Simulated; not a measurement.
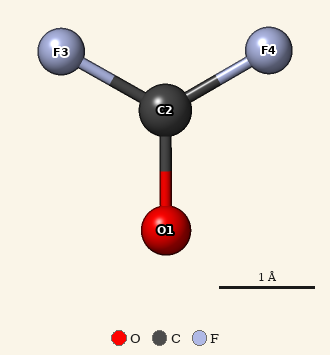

The input geometry (ball-and-stick view, seen at a tilt; atoms are numbered from 1 in the order of the input).

## Geometry relaxation, with input and output: CF₂O (charge +1)

The run: geometry relaxation of CF₂O, charge +1, multiplicity 2. Method and program: UKS PBE0-D4/def2-TZVPP.

Figures and captions count atoms from 1; the log counts them from 0 in places.

Output
```
The last accepted step is kept in [file] (removed where the run ends without a failure and the disk answers)
Engine: dft, aarch64-unknown-linux-gnu
Functional definition: PBE0
  parameter a = 0.25
  parameter kappa = 0.804
  parameter beta = 0.06672455060314922
  exchange = (1 - a)*pbe_x(kappa = kappa, mu = beta*pi^2/3) + a*exact_x
  correlation = pbe_c(beta = beta)
643 factors; their error is unknown
mean field evaluation 1: about -8495.9840 eV, gradient 4.2e1 eV
mean field evaluation 2: about -8492.0510 eV, gradient 5.7e1 eV
mean field evaluation 4: about -8500.2696 eV, gradient 2.6e0 eV
mean field evaluation 8: about -8500.2958 eV, gradient 4.4e-2 eV
mean field evaluation 16: about -8500.3277 eV, gradient 2.8e-4 eV
mean field -8500.32773527 eV, -312.3812825422 hartree, gradient 4.0e-5 eV, S^2 0.754986; 2 other end points of the search recorded, 0 dependent functions left out
the calculation of the forces begins
reference -8500.32774739 eV, -312.3812829876 hartree; 16, 15 occupied and 108, 109 virtual orbitals, 643 factors
relax step   1: F+E_penalty+E_count = -8500.35482966 eV  Δ(F+E_penalty+E_count) = +0.000e0 eV  max|allowed force component| = 1.079e0 eV/Å  Δτ_max = 0.0000 Å  (48 SCF iters, accepted)
these checks for a lower state are left out or cut short: starts, cluster_reference, orbital_swaps, neighbouring_geometries, increment
643 factors; their error is unknown
mean field evaluation 32: about -8500.3511 eV, gradient 1.5e-5 eV
mean field -8500.35105926 eV, -312.3821396829 hartree, gradient 1.5e-5 eV, S^2 0.754840; 0 other end points of the search recorded, 0 dependent functions left out
the calculation of the forces begins
reference -8500.35107134 eV, -312.3821401270 hartree; 16, 15 occupied and 108, 109 virtual orbitals, 643 factors
relax step   2: F+E_penalty+E_count = -8500.37817642 eV  Δ(F+E_penalty+E_count) = -2.335e-2 eV  max|allowed force component| = 4.253e-1 eV/Å  Δτ_max = 0.0120 Å  (37 SCF iters, accepted)
these checks for a lower state are left out or cut short: starts, cluster_reference, orbital_swaps, neighbouring_geometries, increment
643 factors; their error is unknown
mean field -8500.35399836 eV, -312.3822476929 hartree, gradient 1.5e-5 eV, S^2 0.754777; 0 other end points of the search recorded, 0 dependent functions left out
the calculation of the forces begins
reference -8500.35401043 eV, -312.3822481365 hartree; 16, 15 occupied and 108, 109 virtual orbitals, 643 factors
relax step   3: F+E_penalty+E_count = -8500.38112540 eV  Δ(F+E_penalty+E_count) = -2.949e-3 eV  max|allowed force component| = 6.618e-2 eV/Å  Δτ_max = 0.0059 Å  (39 SCF iters, accepted)
these checks for a lower state are left out or cut short: starts, cluster_reference, orbital_swaps, neighbouring_geometries, increment
643 factors; their error is unknown
mean field -8500.35403715 eV, -312.3822491184 hartree, gradient 1.5e-5 eV, S^2 0.754785; 0 other end points of the search recorded, 0 dependent functions left out
the calculation of the forces begins
reference -8500.35404923 eV, -312.3822495622 hartree; 16, 15 occupied and 108, 109 virtual orbitals, 643 factors
relax step   4: F+E_penalty+E_count = -8500.38116351 eV  Δ(F+E_penalty+E_count) = -3.811e-5 eV  max|allowed force component| = 1.651e-2 eV/Å  Δτ_max = 0.0015 Å  (40 SCF iters, accepted)
these checks for a lower state are left out or cut short: starts, cluster_reference, orbital_swaps, neighbouring_geometries, increment
643 factors; their error is unknown
mean field -8500.35405155 eV, -312.3822496475 hartree, gradient 1.5e-5 eV, S^2 0.754784; 0 other end points of the search recorded, 0 dependent functions left out
the calculation of the forces begins
reference -8500.35406362 eV, -312.3822500912 hartree; 16, 15 occupied and 108, 109 virtual orbitals, 643 factors
relax step   5: F+E_penalty+E_count = -8500.38117780 eV  Δ(F+E_penalty+E_count) = -1.430e-5 eV  max|allowed force component| = 1.477e-2 eV/Å  Δτ_max = 0.0006 Å  (41 SCF iters, accepted)
these checks for a lower state are left out or cut short: starts, cluster_reference, orbital_swaps, neighbouring_geometries, increment
643 factors; their error is unknown
mean field -8500.35405418 eV, -312.3822497442 hartree, gradient 1.5e-5 eV, S^2 0.754785; 0 other end points of the search recorded, 0 dependent functions left out
the calculation of the forces begins
reference -8500.35406625 eV, -312.3822501879 hartree; 16, 15 occupied and 108, 109 virtual orbitals, 643 factors
relax step   6: F+E_penalty+E_count = -8500.38118020 eV  Δ(F+E_penalty+E_count) = -2.400e-6 eV  max|allowed force component| = 1.434e-3 eV/Å  Δτ_max = 0.0002 Å  (41 SCF iters, accepted)
643 factors; their error is unknown
mean field evaluation 64: about -8500.3541 eV, gradient 6.7e-5 eV
```

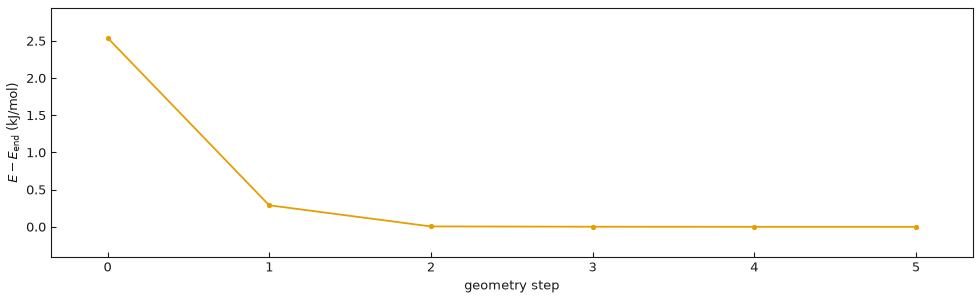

Progress of the relaxation, step by step (the first geometry is step 0 here and step 1 in the log).

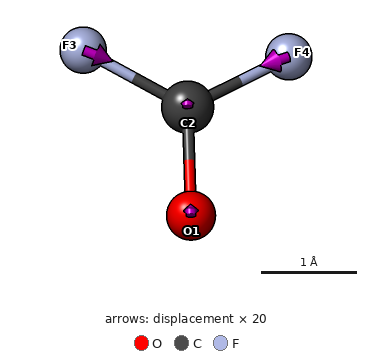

The starting structure with the displacements as pink arrows, magnified 20 times (ball-and-stick view, seen at a tilt). The two geometries are laid on each other by the best rigid fit. The energy falls by 2.54 kJ/mol in 5 geometry steps. Largest force component: 1.1 eV/Å at the start, 0.0014 eV/Å at the end. The largest moves after the best rigid fit, 0.017 Å, are those of F3 and F4. Largest moves by element: F 0.017 Å, O 0.007 Å, C 0.005 Å. Distances before and after: C2–F3 1.259 → 1.239 Å. (Atoms are counted from 1 in the order of the input.)

```
mean field -8500.35405418 eV, -312.3822497442 hartree, gradient 1.5e-5 eV, S^2 0.754785; 3 other end points of the search recorded, 0 dependent functions left out
the calculation of the forces begins
reference -8500.35406625 eV, -312.3822501879 hartree; 16, 15 occupied and 108, 109 virtual orbitals, 643 factors
Total energy: -8500.38119228 eV, -312.3832470509 hartree
Atom 0 at    -0.153328     1.299016    -0.191031 Å, force    -0.000154     0.001434    -0.000188 eV/Å
Atom 1 at    -0.006858     0.058383    -0.008528 Å, force     0.000094    -0.001221     0.000111 eV/Å
Atom 2 at     1.024665    -0.502220    -0.404824 Å, force     0.000026    -0.000108     0.000041 eV/Å
Atom 3 at    -0.896089    -0.586309     0.565063 Å, force     0.000035    -0.000105     0.000036 eV/Å
Dipole moment:    -0.012327     0.104431    -0.015360 e Å
```

Trajectory as extended XYZ (Å, eV, eV/Å), 6 frames, from step=1 to step=6
```
4
Properties=species:S:1:pos:R:3:forces:R:3 step=1 energy=-8500.35483
O    -0.1542    1.3060   -0.1921    0.0412  -0.3469   0.0509
C    -0.0075    0.0636   -0.0093    0.1049  -0.8911   0.1314
F     1.0398   -0.5077   -0.4112   -1.0793   0.5750   0.4169
F    -0.9097   -0.5931    0.5732    0.9332   0.6629  -0.5992
4
Properties=species:S:1:pos:R:3:forces:R:3 step=2 energy=-8500.37818
O    -0.1535    1.3006   -0.1913    0.0030  -0.0227   0.0035
C    -0.0072    0.0611   -0.0089    0.0495  -0.4253   0.0619
F     1.0292   -0.5042   -0.4067   -0.3668   0.2091   0.1393
F    -0.9002   -0.5887    0.5676    0.3144   0.2388  -0.2047
4
Properties=species:S:1:pos:R:3:forces:R:3 step=3 energy=-8500.38112
O    -0.1533    1.2988   -0.1909   -0.0081   0.0560  -0.0115
C    -0.0071    0.0591   -0.0090    0.0126  -0.0662   0.0197
F     1.0241   -0.5025   -0.4043    0.0166   0.0060  -0.0136
F    -0.8954   -0.5865    0.5649   -0.0210   0.0042   0.0054
4
Properties=species:S:1:pos:R:3:forces:R:3 step=4 energy=-8500.38116
O    -0.1533    1.2984   -0.1909   -0.0019   0.0165  -0.0024
C    -0.0068    0.0580   -0.0085   -0.0009   0.0070  -0.0011
F     1.0251   -0.5017   -0.4051   -0.0055  -0.0121   0.0052
F    -0.8966   -0.5858    0.5652    0.0083  -0.0114  -0.0017
4
Properties=species:S:1:pos:R:3:forces:R:3 step=5 energy=-8500.38118
O    -0.1533    1.2988   -0.1910   -0.0017   0.0148  -0.0022
C    -0.0069    0.0584   -0.0085    0.0011  -0.0098   0.0014
F     1.0247   -0.5021   -0.4049   -0.0007  -0.0025   0.0009
F    -0.8962   -0.5862    0.5651    0.0014  -0.0024  -0.0002
4
Properties=species:S:1:pos:R:3:forces:R:3 step=6 energy=-8500.38118
O    -0.1533    1.2990   -0.1910   -0.0002   0.0014  -0.0002
C    -0.0069    0.0584   -0.0085    0.0001  -0.0012   0.0001
F     1.0247   -0.5022   -0.4048    0.0000  -0.0001   0.0000
F    -0.8961   -0.5863    0.5651    0.0000  -0.0001   0.0000
```

The run was set up as follows.

The input
```yaml
crystal:
  periodic: [false, false, false]
  atoms:
    - { symbol: O, position_ang: [-0.15417294, 1.30604143, -0.19205488] }
    - { symbol: C, position_ang: [-0.00746795, 0.06362339, -0.00931114] }
    - { symbol: F, position_ang: [1.03975587, -0.50773624, -0.41117056] }
    - { symbol: F, position_ang: [-0.90972498, -0.59305857, 0.57321658] }
magnetization:
  spin_polarized: true
  initial_magnetization: 1
total_charge: 1
basis:
  gaussian: { orbitals: def2-TZVPP }
hamiltonian:
  xc: pbe0
  dispersion: d4
relax:
  f_tol: 0.002
  max_steps: 150
```

Run as:
```bash
dft run input.yaml --threads 2 --pin off --max-ram 5120MiB --backend cpu --events-out ev --progress --plain --runs-dir out
```

Results in brief

```tsv
quantity	value
outcome	converged
total energy	−8500.3812 eV
mean-field energy	−8500.3541 eV
⟨S²⟩	0.755
SCF solution under orbital rotations	stable
largest force (length of the vector) at the end	0.001 eV/Å
hardware	2 threads of Arm Neoverse N1, 98 GiB of memory available, shared host
wall time	27 s (CPU time 53 s)
peak memory	0.21 GiB
```
